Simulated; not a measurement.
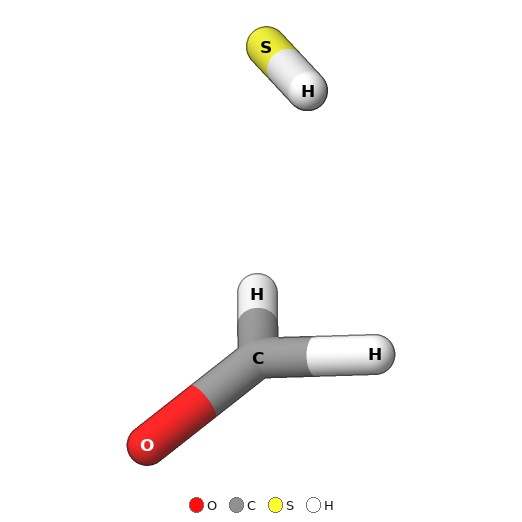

State: charge −1, singlet. The computed structure is the end point of a PBE0-D4/def2-TZVPD optimisation. No frequency run is at hand to confirm it as a minimum. Method: RKS PBE0-D4/def2-TZVPPD.

Give the HOMO energy (Kohn–Sham orbital) at this level.

Answer. −0.90 eV.

The PBE0-D4/def2-TZVPPD run behind this (6 atoms in its input) took 2.1 s of wall time on 2 threads of Arm Neoverse V2. The host was shared, so the time is rough. The program was a development build.
